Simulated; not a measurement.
Molecular dynamics of C3H6OSSi (part 1 of 4)

C3H6OSSi, computed with RKS B3LYP/STO-3G.

It belongs to a series of runs on one base structure; here: dynamics from the start. Figures and captions count atoms from 1; the log counts them from 0 in places.

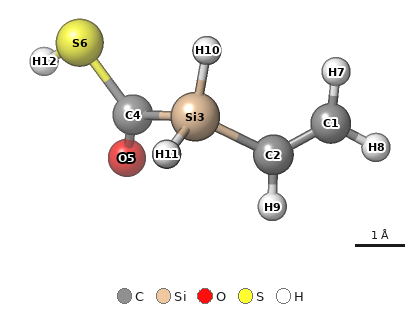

**Figure 1.** The input geometry (ball-and-stick view, seen at a tilt; atoms are numbered from 1 in the order of the input).

### The input
```yaml
crystal:
  periodic: [false, false, false]
  atoms:
    - { symbol: C, position_ang: [0.171907, -2.317909, 0.770973] }
    - { symbol: C, position_ang: [-0.141535, -1.051292, 1.067256] }
    - { symbol: Si, position_ang: [0.674123, 0.438396, 0.30599] }
    - { symbol: C, position_ang: [-0.592311, 1.457022, -0.732341] }
    - { symbol: O, position_ang: [-1.804736, 1.605989, -0.449897] }
    - { symbol: S, position_ang: [0.147536, 2.24498, -2.210142] }
    - { symbol: H, position_ang: [0.95178, -2.578266, 0.041904] }
    - { symbol: H, position_ang: [-0.333419, -3.174718, 1.238087] }
    - { symbol: H, position_ang: [-0.937541, -0.877286, 1.805645] }
    - { symbol: H, position_ang: [1.761311, 0.02616, -0.553192] }
    - { symbol: H, position_ang: [1.188645, 1.311424, 1.340798] }
    - { symbol: H, position_ang: [-1.008761, 2.860301, -2.591181] }
basis:
  gaussian: { orbitals: STO-3G }
hamiltonian:
  xc: b3lyp
md:
  timestep: 0.5
  n_steps: 324
  ensemble: nvt_langevin
  temperature: 200.0
  initial_velocities: maxwell_boltzmann
  seed: 280199
  friction: 0.01
scf:
  lower_state_search: "off"
```

Machine: 1 thread of Arm Neoverse V1, 24 GiB of memory available, shared host.

Launched with:
```bash
dft run input.yaml --threads 1 --pin off --max-ram 2048MiB --backend cpu --events-out ev --progress --plain --runs-dir out
```

### What the program printed
```
Engine: dft, aarch64-unknown-linux-gnu
Functional definition: B3LYP
  parameter a0 = 0.2
  parameter ax = 0.72
  parameter ac = 0.81
  exchange = (1 - a0 - ax)*slater_x + ax*b88_x + a0*exact_x
  correlation = (1 - ac)*vwn_rpa_c + ac*lyp_c
these checks for a lower state are left out or cut short: stability, starts, cluster_reference, orbital_swaps, neighbouring_geometries, increment
616 factors; integrals over basis functions are off by at most 1.2e-5 eV
mean field evaluation 1: about -23686.5820 eV, gradient 3.1e1 eV
mean field evaluation 2: about -23669.1406 eV, gradient 9.2e1 eV
mean field evaluation 4: about -23689.6173 eV, gradient 3.6e0 eV
mean field evaluation 8: about -23689.5796 eV, gradient 8.8e-2 eV
mean field evaluation 16: about -23689.5796 eV, gradient 3.4e-6 eV
mean field -23689.57958160 eV, -870.5759922500 hartree, gradient 3.4e-6 eV, S^2 0.000000; 0 other end points of the search recorded, 0 dependent functions left out
the calculation of the forces begins
reference -23689.57979430 eV, -870.5760000668 hartree; 31, 31 occupied and 13, 13 virtual orbitals, 616 factors
md step     0: t =     0.00 fs  T =   183.3 K  F+E_penalty+E_count = -23689.57958160 eV  E_kin = 0.284372 eV  (14 SCF iters)
these checks for a lower state are left out or cut short: stability, starts, cluster_reference, orbital_swaps, neighbouring_geometries, increment
616 factors; integrals over basis functions are off by at most 1.2e-5 eV
mean field -23689.57390773 eV, -870.5757837390 hartree, gradient 2.1e-6 eV, S^2 0.000000; 0 other end points of the search recorded, 0 dependent functions left out
the calculation of the forces begins
reference -23689.57412047 eV, -870.5757915572 hartree; 31, 31 occupied and 13, 13 virtual orbitals, 616 factors
md step     1: t =     0.50 fs  T =   192.6 K  F+E_penalty+E_count = -23689.57390773 eV  E_kin = 0.298757 eV  (22 SCF iters)
[... from here on the SCF iterations and repeated set-up lines of each step are left out, up to the last step ...]
md step     2: t =     1.00 fs  T =   183.2 K  F+E_penalty+E_count = -23689.55836737 eV  E_kin = 0.284095 eV  (22 SCF iters)
md step     3: t =     1.50 fs  T =   178.5 K  F+E_penalty+E_count = -23689.53577739 eV  E_kin = 0.276815 eV  (22 SCF iters)
md step     4: t =     2.00 fs  T =   160.5 K  F+E_penalty+E_count = -23689.50932011 eV  E_kin = 0.248983 eV  (22 SCF iters)
md step     5: t =     2.50 fs  T =   137.7 K  F+E_penalty+E_count = -23689.48317992 eV  E_kin = 0.213540 eV  (22 SCF iters)
md step     6: t =     3.00 fs  T =   125.9 K  F+E_penalty+E_count = -23689.46128759 eV  E_kin = 0.195264 eV  (15 SCF iters)
md step     7: t =     3.50 fs  T =   120.0 K  F+E_penalty+E_count = -23689.44493530 eV  E_kin = 0.186194 eV  (14 SCF iters)
md step     8: t =     4.00 fs  T =   118.3 K  F+E_penalty+E_count = -23689.43264420 eV  E_kin = 0.183533 eV  (22 SCF iters)
md step     9: t =     4.50 fs  T =   113.8 K  F+E_penalty+E_count = -23689.41945407 eV  E_kin = 0.176541 eV  (22 SCF iters)
md step    10: t =     5.00 fs  T =   107.9 K  F+E_penalty+E_count = -23689.40478414 eV  E_kin = 0.167320 eV  (14 SCF iters)
md step    11: t =     5.50 fs  T =    99.6 K  F+E_penalty+E_count = -23689.38958523 eV  E_kin = 0.154445 eV  (15 SCF iters)
md step    12: t =     6.00 fs  T =    93.3 K  F+E_penalty+E_count = -23689.37547841 eV  E_kin = 0.144775 eV  (15 SCF iters)
md step    13: t =     6.50 fs  T =    91.7 K  F+E_penalty+E_count = -23689.36658818 eV  E_kin = 0.142236 eV  (14 SCF iters)
md step    14: t =     7.00 fs  T =    80.4 K  F+E_penalty+E_count = -23689.36398659 eV  E_kin = 0.124652 eV  (15 SCF iters)
md step    15: t =     7.50 fs  T =    84.1 K  F+E_penalty+E_count = -23689.36928319 eV  E_kin = 0.130514 eV  (15 SCF iters)
md step    16: t =     8.00 fs  T =    90.0 K  F+E_penalty+E_count = -23689.38304850 eV  E_kin = 0.139550 eV  (15 SCF iters)
md step    17: t =     8.50 fs  T =   101.9 K  F+E_penalty+E_count = -23689.40061799 eV  E_kin = 0.158070 eV  (15 SCF iters)
md step    18: t =     9.00 fs  T =   109.4 K  F+E_penalty+E_count = -23689.41710556 eV  E_kin = 0.169666 eV  (15 SCF iters)
md step    19: t =     9.50 fs  T =   122.1 K  F+E_penalty+E_count = -23689.42997276 eV  E_kin = 0.189442 eV  (16 SCF iters)
md step    20: t =    10.00 fs  T =   127.7 K  F+E_penalty+E_count = -23689.43795384 eV  E_kin = 0.198006 eV  (15 SCF iters)
md step    21: t =    10.50 fs  T =   132.9 K  F+E_penalty+E_count = -23689.44190657 eV  E_kin = 0.206140 eV  (15 SCF iters)
md step    22: t =    11.00 fs  T =   135.5 K  F+E_penalty+E_count = -23689.44351584 eV  E_kin = 0.210243 eV  (16 SCF iters)
md step    23: t =    11.50 fs  T =   134.9 K  F+E_penalty+E_count = -23689.44388454 eV  E_kin = 0.209269 eV  (16 SCF iters)
md step    24: t =    12.00 fs  T =   146.0 K  F+E_penalty+E_count = -23689.44487989 eV  E_kin = 0.226504 eV  (16 SCF iters)
md step    25: t =    12.50 fs  T =   140.0 K  F+E_penalty+E_count = -23689.44780549 eV  E_kin = 0.217175 eV  (15 SCF iters)
md step    26: t =    13.00 fs  T =   148.4 K  F+E_penalty+E_count = -23689.45176214 eV  E_kin = 0.230187 eV  (14 SCF iters)
md step    27: t =    13.50 fs  T =   160.5 K  F+E_penalty+E_count = -23689.45378663 eV  E_kin = 0.248884 eV  (16 SCF iters)
md step    28: t =    14.00 fs  T =   149.5 K  F+E_penalty+E_count = -23689.45126704 eV  E_kin = 0.231839 eV  (23 SCF iters)
md step    29: t =    14.50 fs  T =   152.6 K  F+E_penalty+E_count = -23689.44253876 eV  E_kin = 0.236663 eV  (23 SCF iters)
md step    30: t =    15.00 fs  T =   145.0 K  F+E_penalty+E_count = -23689.42710834 eV  E_kin = 0.224968 eV  (23 SCF iters)
md step    31: t =    15.50 fs  T =   145.6 K  F+E_penalty+E_count = -23689.40836075 eV  E_kin = 0.225769 eV  (23 SCF iters)
md step    32: t =    16.00 fs  T =   138.3 K  F+E_penalty+E_count = -23689.39263984 eV  E_kin = 0.214568 eV  (15 SCF iters)
md step    33: t =    16.50 fs  T =   141.7 K  F+E_penalty+E_count = -23689.38492620 eV  E_kin = 0.219850 eV  (15 SCF iters)
md step    34: t =    17.00 fs  T =   142.5 K  F+E_penalty+E_count = -23689.38717496 eV  E_kin = 0.221104 eV  (14 SCF iters)
md step    35: t =    17.50 fs  T =   163.0 K  F+E_penalty+E_count = -23689.39879642 eV  E_kin = 0.252868 eV  (15 SCF iters)
md step    36: t =    18.00 fs  T =   176.4 K  F+E_penalty+E_count = -23689.41383696 eV  E_kin = 0.273610 eV  (22 SCF iters)
md step    37: t =    18.50 fs  T =   195.5 K  F+E_penalty+E_count = -23689.42435972 eV  E_kin = 0.303286 eV  (22 SCF iters)
md step    38: t =    19.00 fs  T =   194.7 K  F+E_penalty+E_count = -23689.42589053 eV  E_kin = 0.301943 eV  (22 SCF iters)
md step    39: t =    19.50 fs  T =   186.8 K  F+E_penalty+E_count = -23689.41814874 eV  E_kin = 0.289701 eV  (22 SCF iters)
md step    40: t =    20.00 fs  T =   173.8 K  F+E_penalty+E_count = -23689.40380016 eV  E_kin = 0.269647 eV  (22 SCF iters)
md step    41: t =    20.50 fs  T =   162.9 K  F+E_penalty+E_count = -23689.38643470 eV  E_kin = 0.252746 eV  (15 SCF iters)
md step    42: t =    21.00 fs  T =   150.0 K  F+E_penalty+E_count = -23689.37114799 eV  E_kin = 0.232726 eV  (15 SCF iters)
md step    43: t =    21.50 fs  T =   142.0 K  F+E_penalty+E_count = -23689.36242429 eV  E_kin = 0.220184 eV  (15 SCF iters)
md step    44: t =    22.00 fs  T =   141.5 K  F+E_penalty+E_count = -23689.36033169 eV  E_kin = 0.219550 eV  (15 SCF iters)
md step    45: t =    22.50 fs  T =   145.5 K  F+E_penalty+E_count = -23689.36169116 eV  E_kin = 0.225658 eV  (15 SCF iters)
md step    46: t =    23.00 fs  T =   148.6 K  F+E_penalty+E_count = -23689.36112283 eV  E_kin = 0.230559 eV  (15 SCF iters)
md step    47: t =    23.50 fs  T =   151.4 K  F+E_penalty+E_count = -23689.35443563 eV  E_kin = 0.234894 eV  (22 SCF iters)
md step    48: t =    24.00 fs  T =   144.0 K  F+E_penalty+E_count = -23689.33883453 eV  E_kin = 0.223290 eV  (22 SCF iters)
md step    49: t =    24.50 fs  T =   124.6 K  F+E_penalty+E_count = -23689.31432070 eV  E_kin = 0.193267 eV  (22 SCF iters)
md step    50: t =    25.00 fs  T =   108.7 K  F+E_penalty+E_count = -23689.28682871 eV  E_kin = 0.168633 eV  (15 SCF iters)
md step    51: t =    25.50 fs  T =    96.1 K  F+E_penalty+E_count = -23689.26598740 eV  E_kin = 0.149049 eV  (15 SCF iters)
md step    52: t =    26.00 fs  T =    94.0 K  F+E_penalty+E_count = -23689.25907851 eV  E_kin = 0.145854 eV  (14 SCF iters)
md step    53: t =    26.50 fs  T =    98.2 K  F+E_penalty+E_count = -23689.26749882 eV  E_kin = 0.152355 eV  (14 SCF iters)
md step    54: t =    27.00 fs  T =   124.1 K  F+E_penalty+E_count = -23689.28904325 eV  E_kin = 0.192485 eV  (14 SCF iters)
md step    55: t =    27.50 fs  T =   144.7 K  F+E_penalty+E_count = -23689.31550669 eV  E_kin = 0.224498 eV  (22 SCF iters)
md step    56: t =    28.00 fs  T =   171.5 K  F+E_penalty+E_count = -23689.33948335 eV  E_kin = 0.265958 eV  (22 SCF iters)
md step    57: t =    28.50 fs  T =   180.2 K  F+E_penalty+E_count = -23689.35620204 eV  E_kin = 0.279535 eV  (22 SCF iters)
md step    58: t =    29.00 fs  T =   181.7 K  F+E_penalty+E_count = -23689.36433120 eV  E_kin = 0.281902 eV  (22 SCF iters)
md step    59: t =    29.50 fs  T =   200.3 K  F+E_penalty+E_count = -23689.36693620 eV  E_kin = 0.310743 eV  (22 SCF iters)
md step    60: t =    30.00 fs  T =   195.8 K  F+E_penalty+E_count = -23689.36728309 eV  E_kin = 0.303668 eV  (22 SCF iters)
md step    61: t =    30.50 fs  T =   198.9 K  F+E_penalty+E_count = -23689.37028564 eV  E_kin = 0.308587 eV  (22 SCF iters)
md step    62: t =    31.00 fs  T =   209.0 K  F+E_penalty+E_count = -23689.37898041 eV  E_kin = 0.324130 eV  (22 SCF iters)
md step    63: t =    31.50 fs  T =   224.3 K  F+E_penalty+E_count = -23689.39296559 eV  E_kin = 0.347978 eV  (22 SCF iters)
md step    64: t =    32.00 fs  T =   238.4 K  F+E_penalty+E_count = -23689.40786131 eV  E_kin = 0.369835 eV  (22 SCF iters)
md step    65: t =    32.50 fs  T =   239.2 K  F+E_penalty+E_count = -23689.41762522 eV  E_kin = 0.371009 eV  (22 SCF iters)
md step    66: t =    33.00 fs  T =   245.6 K  F+E_penalty+E_count = -23689.41721377 eV  E_kin = 0.381024 eV  (22 SCF iters)
md step    67: t =    33.50 fs  T =   235.4 K  F+E_penalty+E_count = -23689.40411726 eV  E_kin = 0.365110 eV  (22 SCF iters)
md step    68: t =    34.00 fs  T =   219.9 K  F+E_penalty+E_count = -23689.37845839 eV  E_kin = 0.341059 eV  (22 SCF iters)
md step    69: t =    34.50 fs  T =   194.3 K  F+E_penalty+E_count = -23689.34430835 eV  E_kin = 0.301410 eV  (22 SCF iters)
md step    70: t =    35.00 fs  T =   173.3 K  F+E_penalty+E_count = -23689.30882556 eV  E_kin = 0.268883 eV  (22 SCF iters)
md step    71: t =    35.50 fs  T =   156.4 K  F+E_penalty+E_count = -23689.28071806 eV  E_kin = 0.242619 eV  (22 SCF iters)
md step    72: t =    36.00 fs  T =   143.9 K  F+E_penalty+E_count = -23689.26515691 eV  E_kin = 0.223148 eV  (22 SCF iters)
md step    73: t =    36.50 fs  T =   145.1 K  F+E_penalty+E_count = -23689.26548936 eV  E_kin = 0.224997 eV  (22 SCF iters)
md step    74: t =    37.00 fs  T =   157.4 K  F+E_penalty+E_count = -23689.27783535 eV  E_kin = 0.244085 eV  (22 SCF iters)
md step    75: t =    37.50 fs  T =   163.1 K  F+E_penalty+E_count = -23689.29193105 eV  E_kin = 0.252933 eV  (22 SCF iters)
md step    76: t =    38.00 fs  T =   170.0 K  F+E_penalty+E_count = -23689.29912105 eV  E_kin = 0.263760 eV  (22 SCF iters)
md step    77: t =    38.50 fs  T =   162.1 K  F+E_penalty+E_count = -23689.29496326 eV  E_kin = 0.251487 eV  (22 SCF iters)
md step    78: t =    39.00 fs  T =   158.2 K  F+E_penalty+E_count = -23689.28431842 eV  E_kin = 0.245458 eV  (22 SCF iters)
md step    79: t =    39.50 fs  T =   155.7 K  F+E_penalty+E_count = -23689.27399058 eV  E_kin = 0.241549 eV  (22 SCF iters)
md step    80: t =    40.00 fs  T =   149.5 K  F+E_penalty+E_count = -23689.26944533 eV  E_kin = 0.231937 eV  (22 SCF iters)
md step    81: t =    40.50 fs  T =   148.4 K  F+E_penalty+E_count = -23689.27632024 eV  E_kin = 0.230256 eV  (15 SCF iters)
md step    82: t =    41.00 fs  T =   165.0 K  F+E_penalty+E_count = -23689.29789121 eV  E_kin = 0.255912 eV  (15 SCF iters)
md step    83: t =    41.50 fs  T =   180.8 K  F+E_penalty+E_count = -23689.32909926 eV  E_kin = 0.280475 eV  (22 SCF iters)
md step    84: t =    42.00 fs  T =   189.0 K  F+E_penalty+E_count = -23689.36077775 eV  E_kin = 0.293095 eV  (22 SCF iters)
md step    85: t =    42.50 fs  T =   207.1 K  F+E_penalty+E_count = -23689.38656391 eV  E_kin = 0.321282 eV  (22 SCF iters)
md step    86: t =    43.00 fs  T =   213.2 K  F+E_penalty+E_count = -23689.39943745 eV  E_kin = 0.330642 eV  (22 SCF iters)
md step    87: t =    43.50 fs  T =   197.1 K  F+E_penalty+E_count = -23689.39554717 eV  E_kin = 0.305774 eV  (22 SCF iters)
md step    88: t =    44.00 fs  T =   186.1 K  F+E_penalty+E_count = -23689.37780808 eV  E_kin = 0.288597 eV  (22 SCF iters)
md step    89: t =    44.50 fs  T =   166.6 K  F+E_penalty+E_count = -23689.35465516 eV  E_kin = 0.258358 eV  (22 SCF iters)
md step    90: t =    45.00 fs  T =   165.0 K  F+E_penalty+E_count = -23689.33457768 eV  E_kin = 0.255963 eV  (22 SCF iters)
md step    91: t =    45.50 fs  T =   152.3 K  F+E_penalty+E_count = -23689.32196224 eV  E_kin = 0.236301 eV  (22 SCF iters)
md step    92: t =    46.00 fs  T =   157.9 K  F+E_penalty+E_count = -23689.31967721 eV  E_kin = 0.244848 eV  (22 SCF iters)
md step    93: t =    46.50 fs  T =   153.6 K  F+E_penalty+E_count = -23689.32414013 eV  E_kin = 0.238265 eV  (22 SCF iters)
md step    94: t =    47.00 fs  T =   152.3 K  F+E_penalty+E_count = -23689.32768837 eV  E_kin = 0.236194 eV  (22 SCF iters)
md step    95: t =    47.50 fs  T =   153.5 K  F+E_penalty+E_count = -23689.32668783 eV  E_kin = 0.238126 eV  (22 SCF iters)
md step    96: t =    48.00 fs  T =   151.5 K  F+E_penalty+E_count = -23689.31971627 eV  E_kin = 0.234976 eV  (22 SCF iters)
md step    97: t =    48.50 fs  T =   147.5 K  F+E_penalty+E_count = -23689.30946553 eV  E_kin = 0.228807 eV  (22 SCF iters)
md step    98: t =    49.00 fs  T =   151.2 K  F+E_penalty+E_count = -23689.30187001 eV  E_kin = 0.234463 eV  (22 SCF iters)
md step    99: t =    49.50 fs  T =   158.2 K  F+E_penalty+E_count = -23689.30310246 eV  E_kin = 0.245381 eV  (22 SCF iters)
md step   100: t =    50.00 fs  T =   169.0 K  F+E_penalty+E_count = -23689.31635864 eV  E_kin = 0.262106 eV  (22 SCF iters)
md step   101: t =    50.50 fs  T =   188.2 K  F+E_penalty+E_count = -23689.33807474 eV  E_kin = 0.291871 eV  (22 SCF iters)
md step   102: t =    51.00 fs  T =   205.7 K  F+E_penalty+E_count = -23689.36257820 eV  E_kin = 0.319132 eV  (22 SCF iters)
md step   103: t =    51.50 fs  T =   225.7 K  F+E_penalty+E_count = -23689.38234499 eV  E_kin = 0.350050 eV  (22 SCF iters)
md step   104: t =    52.00 fs  T =   224.7 K  F+E_penalty+E_count = -23689.39325996 eV  E_kin = 0.348503 eV  (22 SCF iters)
md step   105: t =    52.50 fs  T =   222.8 K  F+E_penalty+E_count = -23689.39670430 eV  E_kin = 0.345632 eV  (22 SCF iters)
md step   106: t =    53.00 fs  T =   220.5 K  F+E_penalty+E_count = -23689.39445834 eV  E_kin = 0.342042 eV  (22 SCF iters)
md step   107: t =    53.50 fs  T =   211.5 K  F+E_penalty+E_count = -23689.38938667 eV  E_kin = 0.328128 eV  (22 SCF iters)
md step   108: t =    54.00 fs  T =   208.4 K  F+E_penalty+E_count = -23689.38367766 eV  E_kin = 0.323318 eV  (22 SCF iters)
md step   109: t =    54.50 fs  T =   198.5 K  F+E_penalty+E_count = -23689.37919384 eV  E_kin = 0.307912 eV  (22 SCF iters)
md step   110: t =    55.00 fs  T =   182.3 K  F+E_penalty+E_count = -23689.37783925 eV  E_kin = 0.282768 eV  (22 SCF iters)
md step   111: t =    55.50 fs  T =   183.3 K  F+E_penalty+E_count = -23689.37919455 eV  E_kin = 0.284365 eV  (22 SCF iters)
md step   112: t =    56.00 fs  T =   185.1 K  F+E_penalty+E_count = -23689.38097450 eV  E_kin = 0.287060 eV  (22 SCF iters)
md step   113: t =    56.50 fs  T =   183.8 K  F+E_penalty+E_count = -23689.38219539 eV  E_kin = 0.285147 eV  (22 SCF iters)
md step   114: t =    57.00 fs  T =   183.1 K  F+E_penalty+E_count = -23689.38213590 eV  E_kin = 0.283979 eV  (22 SCF iters)
md step   115: t =    57.50 fs  T =   180.3 K  F+E_penalty+E_count = -23689.37859797 eV  E_kin = 0.279720 eV  (22 SCF iters)
md step   116: t =    58.00 fs  T =   175.8 K  F+E_penalty+E_count = -23689.37285741 eV  E_kin = 0.272614 eV  (22 SCF iters)
md step   117: t =    58.50 fs  T =   176.3 K  F+E_penalty+E_count = -23689.37063324 eV  E_kin = 0.273436 eV  (22 SCF iters)
md step   118: t =    59.00 fs  T =   188.3 K  F+E_penalty+E_count = -23689.37304144 eV  E_kin = 0.292038 eV  (22 SCF iters)
md step   119: t =    59.50 fs  T =   185.4 K  F+E_penalty+E_count = -23689.37887326 eV  E_kin = 0.287562 eV  (22 SCF iters)
md step   120: t =    60.00 fs  T =   192.5 K  F+E_penalty+E_count = -23689.38767215 eV  E_kin = 0.298575 eV  (22 SCF iters)
md step   121: t =    60.50 fs  T =   196.7 K  F+E_penalty+E_count = -23689.39571985 eV  E_kin = 0.305128 eV  (22 SCF iters)
md step   122: t =    61.00 fs  T =   206.0 K  F+E_penalty+E_count = -23689.40162612 eV  E_kin = 0.319562 eV  (22 SCF iters)
md step   123: t =    61.50 fs  T =   217.2 K  F+E_penalty+E_count = -23689.40560967 eV  E_kin = 0.336869 eV  (22 SCF iters)
md step   124: t =    62.00 fs  T =   221.5 K  F+E_penalty+E_count = -23689.40678721 eV  E_kin = 0.343525 eV  (22 SCF iters)
md step   125: t =    62.50 fs  T =   227.1 K  F+E_penalty+E_count = -23689.40458070 eV  E_kin = 0.352272 eV  (22 SCF iters)
md step   126: t =    63.00 fs  T =   213.5 K  F+E_penalty+E_count = -23689.39818294 eV  E_kin = 0.331111 eV  (22 SCF iters)
md step   127: t =    63.50 fs  T =   208.5 K  F+E_penalty+E_count = -23689.38837695 eV  E_kin = 0.323369 eV  (22 SCF iters)
md step   128: t =    64.00 fs  T =   200.3 K  F+E_penalty+E_count = -23689.37657302 eV  E_kin = 0.310674 eV  (22 SCF iters)
md step   129: t =    64.50 fs  T =   196.3 K  F+E_penalty+E_count = -23689.36540892 eV  E_kin = 0.304515 eV  (22 SCF iters)
md step   130: t =    65.00 fs  T =   191.4 K  F+E_penalty+E_count = -23689.35621566 eV  E_kin = 0.296853 eV  (22 SCF iters)
md step   131: t =    65.50 fs  T =   192.1 K  F+E_penalty+E_count = -23689.34790218 eV  E_kin = 0.297912 eV  (22 SCF iters)
md step   132: t =    66.00 fs  T =   186.8 K  F+E_penalty+E_count = -23689.33895591 eV  E_kin = 0.289804 eV  (22 SCF iters)
md step   133: t =    66.50 fs  T =   173.9 K  F+E_penalty+E_count = -23689.32909224 eV  E_kin = 0.269773 eV  (22 SCF iters)
md step   134: t =    67.00 fs  T =   163.4 K  F+E_penalty+E_count = -23689.31864410 eV  E_kin = 0.253466 eV  (22 SCF iters)
md step   135: t =    67.50 fs  T =   166.1 K  F+E_penalty+E_count = -23689.30986441 eV  E_kin = 0.257610 eV  (22 SCF iters)
md step   136: t =    68.00 fs  T =   173.3 K  F+E_penalty+E_count = -23689.30709567 eV  E_kin = 0.268832 eV  (22 SCF iters)
md step   137: t =    68.50 fs  T =   173.6 K  F+E_penalty+E_count = -23689.31292900 eV  E_kin = 0.269207 eV  (22 SCF iters)
md step   138: t =    69.00 fs  T =   183.0 K  F+E_penalty+E_count = -23689.32589798 eV  E_kin = 0.283827 eV  (21 SCF iters)
md step   139: t =    69.50 fs  T =   202.1 K  F+E_penalty+E_count = -23689.34404709 eV  E_kin = 0.313508 eV  (21 SCF iters)
md step   140: t =    70.00 fs  T =   212.7 K  F+E_penalty+E_count = -23689.36502598 eV  E_kin = 0.329899 eV  (21 SCF iters)
md step   141: t =    70.50 fs  T =   221.6 K  F+E_penalty+E_count = -23689.38317161 eV  E_kin = 0.343797 eV  (21 SCF iters)
md step   142: t =    71.00 fs  T =   237.6 K  F+E_penalty+E_count = -23689.39410068 eV  E_kin = 0.368586 eV  (21 SCF iters)
md step   143: t =    71.50 fs  T =   237.2 K  F+E_penalty+E_count = -23689.39676898 eV  E_kin = 0.367900 eV  (21 SCF iters)
md step   144: t =    72.00 fs  T =   234.0 K  F+E_penalty+E_count = -23689.39217804 eV  E_kin = 0.363008 eV  (21 SCF iters)
md step   145: t =    72.50 fs  T =   227.3 K  F+E_penalty+E_count = -23689.38383839 eV  E_kin = 0.352550 eV  (21 SCF iters)
md step   146: t =    73.00 fs  T =   235.5 K  F+E_penalty+E_count = -23689.37808153 eV  E_kin = 0.365285 eV  (21 SCF iters)
md step   147: t =    73.50 fs  T =   238.5 K  F+E_penalty+E_count = -23689.37747559 eV  E_kin = 0.369986 eV  (21 SCF iters)
md step   148: t =    74.00 fs  T =   243.9 K  F+E_penalty+E_count = -23689.38272566 eV  E_kin = 0.378273 eV  (21 SCF iters)
```

The B3LYP/STO-3G dynamics run behind this (12 atoms in its input) took 12 min of wall time on one thread of Arm Neoverse V1. The machine was shared, so the time is rough. The program was a development build.
